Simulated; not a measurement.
**Molecular dynamics of AlNH$_{4}$Cl$_{2}$ (part 1 of 4)**

AlNH$_{4}$Cl$_{2}$, computed with RKS B3LYP/def2-SVP.

It belongs to a series of runs on one base structure; here: dynamics from the highest image of the converged band. Figures and captions count atoms from 1; the log counts them from 0 in places.

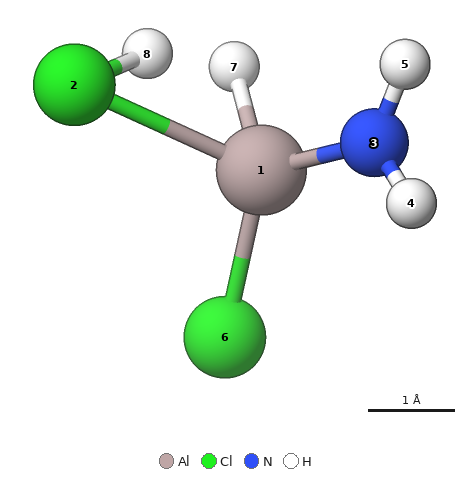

**Figure 1.** The input geometry (ball-and-stick view, seen at a tilt; atoms are numbered from 1 in the order of the input). Sticks mark near contacts. Bond lengths as drawn: Al–Cl 2.11 to 2.51 Å, Al–H 1.66 Å, Al–N 1.77 Å, Cl–H 1.46 Å and H–N 1.02 Å.

Input file
```yaml
crystal:
  periodic: [false, false, false]
  atoms:
    - { symbol: Al, position_ang: [-0.0142, 0.425964, -0.154773] }
    - { symbol: Cl, position_ang: [-0.014933, 0.095924, 2.33162] }
    - { symbol: "N", position_ang: [1.531887, 0.056872, -0.922078] }
    - { symbol: H, position_ang: [1.684806, -0.740519, -1.532086] }
    - { symbol: H, position_ang: [2.409656, 0.532638, -0.738705] }
    - { symbol: Cl, position_ang: [-1.817225, -0.408667, -0.862682] }
    - { symbol: H, position_ang: [-0.135114, 1.943557, 0.505941] }
    - { symbol: H, position_ang: [-0.10078, 1.334531, 1.572762] }
basis:
  gaussian: { orbitals: def2-SVP }
hamiltonian:
  xc: b3lyp
md:
  timestep: 0.5
  n_steps: 200
  ensemble: nve
  temperature: 300.0
  initial_velocities: maxwell_boltzmann
  seed: 5520
```

Launched with:
```bash
dft run input.yaml --threads 2 --pin off --max-ram 3072MiB --backend cpu --events-out ev --progress --plain --runs-dir out
```

The program's output
```
Engine: dft, aarch64-unknown-linux-gnu
Functional definition: B3LYP
  parameter a0 = 0.2
  parameter ax = 0.72
  parameter ac = 0.81
  exchange = (1 - a0 - ax)*slater_x + ax*b88_x + a0*exact_x
  correlation = (1 - ac)*vwn_rpa_c + ac*lyp_c
891 factors; integrals over basis functions are off by at most 3.6e-4 eV
mean field evaluation 1: about -33183.4128 eV, gradient 5.9e1 eV
mean field evaluation 2: about -33163.5078 eV, gradient 1.0e2 eV
mean field evaluation 4: about -33190.4448 eV, gradient 4.3e0 eV
mean field evaluation 8: about -33190.5000 eV, gradient 4.8e-2 eV
mean field -33190.50004427 eV, -1219.7283792979 hartree, gradient 2.5e-5 eV, S^2 0.000000; 0 other end points of the search recorded, 0 dependent functions left out
the calculation of the forces begins
reference -33190.50029169 eV, -1219.7283883905 hartree; 29, 29 occupied and 59, 59 virtual orbitals, 891 factors
md step     0: t =     0.00 fs  T =   300.0 K  F+E_penalty+E_count = -33190.50004427 eV  E_kin = 0.232668 eV  conserved = -33190.26737627 eV  (25 SCF iters)
these checks for a lower state are left out or cut short: starts, cluster_reference, orbital_swaps, neighbouring_geometries, increment
891 factors; integrals over basis functions are off by at most 3.7e-4 eV
mean field evaluation 16: about -33190.4806 eV, gradient 9.6e-1 eV
mean field -33190.49455853 eV, -1219.7281777008 hartree, gradient 4.7e-6 eV, S^2 0.000000; 0 other end points of the search recorded, 0 dependent functions left out
the calculation of the forces begins
reference -33190.49480579 eV, -1219.7281867875 hartree; 29, 29 occupied and 59, 59 virtual orbitals, 891 factors
md step     1: t =     0.50 fs  T =   293.1 K  F+E_penalty+E_count = -33190.49455853 eV  E_kin = 0.227308 eV  conserved = -33190.26725025 eV  (28 SCF iters)
[... from here on the SCF iterations and repeated set-up lines of each step are left out, up to the last step ...]
md step     2: t =     1.00 fs  T =   274.7 K  F+E_penalty+E_count = -33190.48001100 eV  E_kin = 0.213085 eV  conserved = -33190.26692639 eV  (29 SCF iters)
md step     3: t =     1.50 fs  T =   251.1 K  F+E_penalty+E_count = -33190.46132672 eV  E_kin = 0.194772 eV  conserved = -33190.26655482 eV  (29 SCF iters)
md step     4: t =     2.00 fs  T =   229.3 K  F+E_penalty+E_count = -33190.44413194 eV  E_kin = 0.177801 eV  conserved = -33190.26633092 eV  (29 SCF iters)
md step     5: t =     2.50 fs  T =   213.4 K  F+E_penalty+E_count = -33190.43184612 eV  E_kin = 0.165487 eV  conserved = -33190.26635864 eV  (29 SCF iters)
md step     6: t =     3.00 fs  T =   203.2 K  F+E_penalty+E_count = -33190.42413448 eV  E_kin = 0.157561 eV  conserved = -33190.26657320 eV  (28 SCF iters)
md step     7: t =     3.50 fs  T =   194.7 K  F+E_penalty+E_count = -33190.41782277 eV  E_kin = 0.151019 eV  conserved = -33190.26680360 eV  (29 SCF iters)
md step     8: t =     4.00 fs  T =   183.8 K  F+E_penalty+E_count = -33190.40941470 eV  E_kin = 0.142512 eV  conserved = -33190.26690308 eV  (28 SCF iters)
md step     9: t =     4.50 fs  T =   168.3 K  F+E_penalty+E_count = -33190.39732787 eV  E_kin = 0.130499 eV  conserved = -33190.26682870 eV  (28 SCF iters)
md step    10: t =     5.00 fs  T =   149.6 K  F+E_penalty+E_count = -33190.38262859 eV  E_kin = 0.115998 eV  conserved = -33190.26663088 eV  (29 SCF iters)
md step    11: t =     5.50 fs  T =   131.4 K  F+E_penalty+E_count = -33190.36832813 eV  E_kin = 0.101927 eV  conserved = -33190.26640112 eV  (24 SCF iters)
md step    12: t =     6.00 fs  T =   118.3 K  F+E_penalty+E_count = -33190.35799158 eV  E_kin = 0.091766 eV  conserved = -33190.26622557 eV  (23 SCF iters)
md step    13: t =     6.50 fs  T =   113.7 K  F+E_penalty+E_count = -33190.35437254 eV  E_kin = 0.088209 eV  conserved = -33190.26616308 eV  (23 SCF iters)
md step    14: t =     7.00 fs  T =   118.9 K  F+E_penalty+E_count = -33190.35845526 eV  E_kin = 0.092216 eV  conserved = -33190.26623914 eV  (23 SCF iters)
md step    15: t =     7.50 fs  T =   132.3 K  F+E_penalty+E_count = -33190.36903521 eV  E_kin = 0.102590 eV  conserved = -33190.26644481 eV  (23 SCF iters)
md step    16: t =     8.00 fs  T =   149.8 K  F+E_penalty+E_count = -33190.38287607 eV  E_kin = 0.116142 eV  conserved = -33190.26673388 eV  (23 SCF iters)
md step    17: t =     8.50 fs  T =   165.6 K  F+E_penalty+E_count = -33190.39547539 eV  E_kin = 0.128452 eV  conserved = -33190.26702292 eV  (29 SCF iters)
md step    18: t =     9.00 fs  T =   174.3 K  F+E_penalty+E_count = -33190.40241310 eV  E_kin = 0.135210 eV  conserved = -33190.26720358 eV  (26 SCF iters)
md step    19: t =     9.50 fs  T =   172.6 K  F+E_penalty+E_count = -33190.40103892 eV  E_kin = 0.133856 eV  conserved = -33190.26718251 eV  (29 SCF iters)
md step    20: t =    10.00 fs  T =   161.1 K  F+E_penalty+E_count = -33190.39185222 eV  E_kin = 0.124907 eV  conserved = -33190.26694495 eV  (28 SCF iters)
md step    21: t =    10.50 fs  T =   144.4 K  F+E_penalty+E_count = -33190.37862371 eV  E_kin = 0.112022 eV  conserved = -33190.26660143 eV  (28 SCF iters)
md step    22: t =    11.00 fs  T =   129.3 K  F+E_penalty+E_count = -33190.36664943 eV  E_kin = 0.100302 eV  conserved = -33190.26634791 eV  (24 SCF iters)
md step    23: t =    11.50 fs  T =   120.5 K  F+E_penalty+E_count = -33190.35979830 eV  E_kin = 0.093464 eV  conserved = -33190.26633393 eV  (23 SCF iters)
md step    24: t =    12.00 fs  T =   118.3 K  F+E_penalty+E_count = -33190.35830277 eV  E_kin = 0.091759 eV  conserved = -33190.26654387 eV  (23 SCF iters)
md step    25: t =    12.50 fs  T =   118.8 K  F+E_penalty+E_count = -33190.35898623 eV  E_kin = 0.092171 eV  conserved = -33190.26681494 eV  (23 SCF iters)
md step    26: t =    13.00 fs  T =   116.9 K  F+E_penalty+E_count = -33190.35767002 eV  E_kin = 0.090699 eV  conserved = -33190.26697104 eV  (29 SCF iters)
md step    27: t =    13.50 fs  T =   109.5 K  F+E_penalty+E_count = -33190.35184245 eV  E_kin = 0.084907 eV  conserved = -33190.26693592 eV  (29 SCF iters)
md step    28: t =    14.00 fs  T =    96.9 K  F+E_penalty+E_count = -33190.34189843 eV  E_kin = 0.075153 eV  conserved = -33190.26674590 eV  (23 SCF iters)
md step    29: t =    14.50 fs  T =    82.7 K  F+E_penalty+E_count = -33190.33067177 eV  E_kin = 0.064176 eV  conserved = -33190.26649528 eV  (24 SCF iters)
md step    30: t =    15.00 fs  T =    71.9 K  F+E_penalty+E_count = -33190.32201668 eV  E_kin = 0.055737 eV  conserved = -33190.26627955 eV  (23 SCF iters)
md step    31: t =    15.50 fs  T =    68.5 K  F+E_penalty+E_count = -33190.31930365 eV  E_kin = 0.053138 eV  conserved = -33190.26616575 eV  (24 SCF iters)
md step    32: t =    16.00 fs  T =    75.0 K  F+E_penalty+E_count = -33190.32432305 eV  E_kin = 0.058137 eV  conserved = -33190.26618629 eV  (23 SCF iters)
md step    33: t =    16.50 fs  T =    90.8 K  F+E_penalty+E_count = -33190.33674339 eV  E_kin = 0.070404 eV  conserved = -33190.26633980 eV  (24 SCF iters)
md step    34: t =    17.00 fs  T =   112.9 K  F+E_penalty+E_count = -33190.35413555 eV  E_kin = 0.087545 eV  conserved = -33190.26659045 eV  (24 SCF iters)
md step    35: t =    17.50 fs  T =   136.3 K  F+E_penalty+E_count = -33190.37257315 eV  E_kin = 0.105707 eV  conserved = -33190.26686618 eV  (29 SCF iters)
md step    36: t =    18.00 fs  T =   155.7 K  F+E_penalty+E_count = -33190.38780803 eV  E_kin = 0.120742 eV  conserved = -33190.26706626 eV  (29 SCF iters)
md step    37: t =    18.50 fs  T =   167.3 K  F+E_penalty+E_count = -33190.39685612 eV  E_kin = 0.129763 eV  conserved = -33190.26709325 eV  (30 SCF iters)
md step    38: t =    19.00 fs  T =   170.9 K  F+E_penalty+E_count = -33190.39946188 eV  E_kin = 0.132550 eV  conserved = -33190.26691178 eV  (29 SCF iters)
md step    39: t =    19.50 fs  T =   170.1 K  F+E_penalty+E_count = -33190.39854491 eV  E_kin = 0.131942 eV  conserved = -33190.26660242 eV  (26 SCF iters)
md step    40: t =    20.00 fs  T =   170.9 K  F+E_penalty+E_count = -33190.39888630 eV  E_kin = 0.132540 eV  conserved = -33190.26634636 eV  (29 SCF iters)
md step    41: t =    20.50 fs  T =   178.0 K  F+E_penalty+E_count = -33190.40437799 eV  E_kin = 0.138068 eV  conserved = -33190.26631027 eV  (29 SCF iters)
md step    42: t =    21.00 fs  T =   192.2 K  F+E_penalty+E_count = -33190.41554381 eV  E_kin = 0.149027 eV  conserved = -33190.26651690 eV  (29 SCF iters)
md step    43: t =    21.50 fs  T =   209.4 K  F+E_penalty+E_count = -33190.42919434 eV  E_kin = 0.162364 eV  conserved = -33190.26683082 eV  (28 SCF iters)
md step    44: t =    22.00 fs  T =   223.5 K  F+E_penalty+E_count = -33190.44043460 eV  E_kin = 0.173364 eV  conserved = -33190.26707036 eV  (28 SCF iters)
md step    45: t =    22.50 fs  T =   229.9 K  F+E_penalty+E_count = -33190.44541841 eV  E_kin = 0.178289 eV  conserved = -33190.26712902 eV  (28 SCF iters)
md step    46: t =    23.00 fs  T =   227.0 K  F+E_penalty+E_count = -33190.44304767 eV  E_kin = 0.176038 eV  conserved = -33190.26700981 eV  (29 SCF iters)
md step    47: t =    23.50 fs  T =   216.9 K  F+E_penalty+E_count = -33190.43502500 eV  E_kin = 0.168240 eV  conserved = -33190.26678546 eV  (29 SCF iters)
md step    48: t =    24.00 fs  T =   204.0 K  F+E_penalty+E_count = -33190.42478537 eV  E_kin = 0.158241 eV  conserved = -33190.26654458 eV  (28 SCF iters)
md step    49: t =    24.50 fs  T =   193.1 K  F+E_penalty+E_count = -33190.41610758 eV  E_kin = 0.149748 eV  conserved = -33190.26635967 eV  (27 SCF iters)
md step    50: t =    25.00 fs  T =   187.8 K  F+E_penalty+E_count = -33190.41193170 eV  E_kin = 0.145654 eV  conserved = -33190.26627725 eV  (28 SCF iters)
md step    51: t =    25.50 fs  T =   189.9 K  F+E_penalty+E_count = -33190.41358736 eV  E_kin = 0.147272 eV  conserved = -33190.26631551 eV  (27 SCF iters)
md step    52: t =    26.00 fs  T =   198.6 K  F+E_penalty+E_count = -33190.42049161 eV  E_kin = 0.154029 eV  conserved = -33190.26646289 eV  (28 SCF iters)
md step    53: t =    26.50 fs  T =   211.0 K  F+E_penalty+E_count = -33190.43035280 eV  E_kin = 0.163679 eV  conserved = -33190.26667386 eV  (28 SCF iters)
md step    54: t =    27.00 fs  T =   223.1 K  F+E_penalty+E_count = -33190.43992250 eV  E_kin = 0.173052 eV  conserved = -33190.26687064 eV  (28 SCF iters)
md step    55: t =    27.50 fs  T =   231.2 K  F+E_penalty+E_count = -33190.44624003 eV  E_kin = 0.179279 eV  conserved = -33190.26696072 eV  (28 SCF iters)
md step    56: t =    28.00 fs  T =   233.6 K  F+E_penalty+E_count = -33190.44805780 eV  E_kin = 0.181178 eV  conserved = -33190.26687948 eV  (28 SCF iters)
md step    57: t =    28.50 fs  T =   232.3 K  F+E_penalty+E_count = -33190.44677925 eV  E_kin = 0.180135 eV  conserved = -33190.26664461 eV  (28 SCF iters)
md step    58: t =    29.00 fs  T =   231.7 K  F+E_penalty+E_count = -33190.44611423 eV  E_kin = 0.179736 eV  conserved = -33190.26637850 eV  (26 SCF iters)
md step    59: t =    29.50 fs  T =   237.2 K  F+E_penalty+E_count = -33190.45019438 eV  E_kin = 0.183945 eV  conserved = -33190.26624970 eV  (27 SCF iters)
md step    60: t =    30.00 fs  T =   251.1 K  F+E_penalty+E_count = -33190.46105975 eV  E_kin = 0.194705 eV  conserved = -33190.26635510 eV  (28 SCF iters)
md step    61: t =    30.50 fs  T =   271.5 K  F+E_penalty+E_count = -33190.47723280 eV  E_kin = 0.210587 eV  conserved = -33190.26664531 eV  (27 SCF iters)
md step    62: t =    31.00 fs  T =   293.3 K  F+E_penalty+E_count = -33190.49445450 eV  E_kin = 0.227490 eV  conserved = -33190.26696497 eV  (28 SCF iters)
md step    63: t =    31.50 fs  T =   310.5 K  F+E_penalty+E_count = -33190.50800120 eV  E_kin = 0.240837 eV  conserved = -33190.26716385 eV  (28 SCF iters)
md step    64: t =    32.00 fs  T =   319.5 K  F+E_penalty+E_count = -33190.51498519 eV  E_kin = 0.247813 eV  conserved = -33190.26717205 eV  (28 SCF iters)
md step    65: t =    32.50 fs  T =   320.4 K  F+E_penalty+E_count = -33190.51549004 eV  E_kin = 0.248489 eV  conserved = -33190.26700102 eV  (28 SCF iters)
md step    66: t =    33.00 fs  T =   316.8 K  F+E_penalty+E_count = -33190.51243827 eV  E_kin = 0.245728 eV  conserved = -33190.26670993 eV  (29 SCF iters)
md step    67: t =    33.50 fs  T =   315.0 K  F+E_penalty+E_count = -33190.51064964 eV  E_kin = 0.244268 eV  conserved = -33190.26638137 eV  (29 SCF iters)
md step    68: t =    34.00 fs  T =   321.5 K  F+E_penalty+E_count = -33190.51547706 eV  E_kin = 0.249363 eV  conserved = -33190.26611392 eV  (29 SCF iters)
md step    69: t =    34.50 fs  T =   341.9 K  F+E_penalty+E_count = -33190.53119911 eV  E_kin = 0.265189 eV  conserved = -33190.26600994 eV  (29 SCF iters)
md step    70: t =    35.00 fs  T =   378.2 K  F+E_penalty+E_count = -33190.55943227 eV  E_kin = 0.293296 eV  conserved = -33190.26613610 eV  (29 SCF iters)
md step    71: t =    35.50 fs  T =   427.7 K  F+E_penalty+E_count = -33190.59816138 eV  E_kin = 0.331686 eV  conserved = -33190.26647574 eV  (29 SCF iters)
md step    72: t =    36.00 fs  T =   483.7 K  F+E_penalty+E_count = -33190.64207867 eV  E_kin = 0.375166 eV  conserved = -33190.26691268 eV  (29 SCF iters)
md step    73: t =    36.50 fs  T =   537.9 K  F+E_penalty+E_count = -33190.68443936 eV  E_kin = 0.417171 eV  conserved = -33190.26726864 eV  (29 SCF iters)
md step    74: t =    37.00 fs  T =   583.4 K  F+E_penalty+E_count = -33190.71982816 eV  E_kin = 0.452447 eV  conserved = -33190.26738140 eV  (29 SCF iters)
md step    75: t =    37.50 fs  T =   618.2 K  F+E_penalty+E_count = -33190.74663297 eV  E_kin = 0.479446 eV  conserved = -33190.26718735 eV  (29 SCF iters)
md step    76: t =    38.00 fs  T =   646.2 K  F+E_penalty+E_count = -33190.76795867 eV  E_kin = 0.501187 eV  conserved = -33190.26677211 eV  (29 SCF iters)
md step    77: t =    38.50 fs  T =   675.5 K  F+E_penalty+E_count = -33190.79025195 eV  E_kin = 0.523906 eV  conserved = -33190.26634560 eV  (28 SCF iters)
md step    78: t =    39.00 fs  T =   714.3 K  F+E_penalty+E_count = -33190.82008840 eV  E_kin = 0.553964 eV  conserved = -33190.26612473 eV  (29 SCF iters)
md step    79: t =    39.50 fs  T =   766.8 K  F+E_penalty+E_count = -33190.86089251 eV  E_kin = 0.594693 eV  conserved = -33190.26619957 eV  (29 SCF iters)
md step    80: t =    40.00 fs  T =   831.7 K  F+E_penalty+E_count = -33190.91154868 eV  E_kin = 0.645048 eV  conserved = -33190.26650117 eV  (29 SCF iters)
md step    81: t =    40.50 fs  T =   903.2 K  F+E_penalty+E_count = -33190.96738917 eV  E_kin = 0.700499 eV  conserved = -33190.26689014 eV  (29 SCF iters)
md step    82: t =    41.00 fs  T =   973.6 K  F+E_penalty+E_count = -33191.02231806 eV  E_kin = 0.755062 eV  conserved = -33190.26725655 eV  (29 SCF iters)
md step    83: t =    41.50 fs  T =  1035.5 K  F+E_penalty+E_count = -33191.07061531 eV  E_kin = 0.803079 eV  conserved = -33190.26753590 eV  (29 SCF iters)
md step    84: t =    42.00 fs  T =  1083.7 K  F+E_penalty+E_count = -33191.10811978 eV  E_kin = 0.840466 eV  conserved = -33190.26765425 eV  (28 SCF iters)
md step    85: t =    42.50 fs  T =  1116.6 K  F+E_penalty+E_count = -33191.13346537 eV  E_kin = 0.865965 eV  conserved = -33190.26750085 eV  (29 SCF iters)
md step    86: t =    43.00 fs  T =  1138.1 K  F+E_penalty+E_count = -33191.14965244 eV  E_kin = 0.882638 eV  conserved = -33190.26701470 eV  (29 SCF iters)
md step    87: t =    43.50 fs  T =  1158.2 K  F+E_penalty+E_count = -33191.16461084 eV  E_kin = 0.898247 eV  conserved = -33190.26636416 eV  (29 SCF iters)
md step    88: t =    44.00 fs  T =  1189.3 K  F+E_penalty+E_count = -33191.18832746 eV  E_kin = 0.922347 eV  conserved = -33190.26598083 eV  (28 SCF iters)
md step    89: t =    44.50 fs  T =  1238.1 K  F+E_penalty+E_count = -33191.22644509 eV  E_kin = 0.960227 eV  conserved = -33190.26621792 eV  (29 SCF iters)
md step    90: t =    45.00 fs  T =  1300.1 K  F+E_penalty+E_count = -33191.27526796 eV  E_kin = 1.008316 eV  conserved = -33190.26695217 eV  (29 SCF iters)
md step    91: t =    45.50 fs  T =  1361.5 K  F+E_penalty+E_count = -33191.32362858 eV  E_kin = 1.055950 eV  conserved = -33190.26767887 eV  (29 SCF iters)
md step    92: t =    46.00 fs  T =  1408.5 K  F+E_penalty+E_count = -33191.36030909 eV  E_kin = 1.092342 eV  conserved = -33190.26796712 eV  (28 SCF iters)
md step    93: t =    46.50 fs  T =  1435.0 K  F+E_penalty+E_count = -33191.38061795 eV  E_kin = 1.112901 eV  conserved = -33190.26771661 eV  (29 SCF iters)
md step    94: t =    47.00 fs  T =  1445.5 K  F+E_penalty+E_count = -33191.38818475 eV  E_kin = 1.121094 eV  conserved = -33190.26709086 eV  (28 SCF iters)
md step    95: t =    47.50 fs  T =  1452.1 K  F+E_penalty+E_count = -33191.39254990 eV  E_kin = 1.126166 eV  conserved = -33190.26638389 eV  (29 SCF iters)
md step    96: t =    48.00 fs  T =  1468.2 K  F+E_penalty+E_count = -33191.40456187 eV  E_kin = 1.138650 eV  conserved = -33190.26591211 eV  (28 SCF iters)
md step    97: t =    48.50 fs  T =  1502.8 K  F+E_penalty+E_count = -33191.43140771 eV  E_kin = 1.165506 eV  conserved = -33190.26590219 eV  (26 SCF iters)
md step    98: t =    49.00 fs  T =  1556.0 K  F+E_penalty+E_count = -33191.47312913 eV  E_kin = 1.206749 eV  conserved = -33190.26638014 eV  (28 SCF iters)
md step    99: t =    49.50 fs  T =  1618.4 K  F+E_penalty+E_count = -33191.52228925 eV  E_kin = 1.255150 eV  conserved = -33190.26713923 eV  (29 SCF iters)
md step   100: t =    50.00 fs  T =  1675.5 K  F+E_penalty+E_count = -33191.56726367 eV  E_kin = 1.299456 eV  conserved = -33190.26780767 eV  (28 SCF iters)
md step   101: t =    50.50 fs  T =  1715.0 K  F+E_penalty+E_count = -33191.59807162 eV  E_kin = 1.330078 eV  conserved = -33190.26799358 eV  (28 SCF iters)
md step   102: t =    51.00 fs  T =  1734.0 K  F+E_penalty+E_count = -33191.61233070 eV  E_kin = 1.344808 eV  conserved = -33190.26752242 eV  (28 SCF iters)
md step   103: t =    51.50 fs  T =  1741.8 K  F+E_penalty+E_count = -33191.61759493 eV  E_kin = 1.350908 eV  conserved = -33190.26668727 eV  (27 SCF iters)
md step   104: t =    52.00 fs  T =  1754.2 K  F+E_penalty+E_count = -33191.62664147 eV  E_kin = 1.360487 eV  conserved = -33190.26615408 eV  (27 SCF iters)
md step   105: t =    52.50 fs  T =  1781.0 K  F+E_penalty+E_count = -33191.64763612 eV  E_kin = 1.381296 eV  conserved = -33190.26633981 eV  (27 SCF iters)
md step   106: t =    53.00 fs  T =  1819.5 K  F+E_penalty+E_count = -33191.67807889 eV  E_kin = 1.411105 eV  conserved = -33190.26697422 eV  (28 SCF iters)
md step   107: t =    53.50 fs  T =  1858.1 K  F+E_penalty+E_count = -33191.70852563 eV  E_kin = 1.441038 eV  conserved = -33190.26748795 eV  (27 SCF iters)
```

Cost: the B3LYP/def2-SVP dynamics run behind this (8 atoms in its input) took 6.7 min on 2 threads of Arm Neoverse V1, with a peak memory of 0.18 GiB. The host was shared, and the program was a development build.
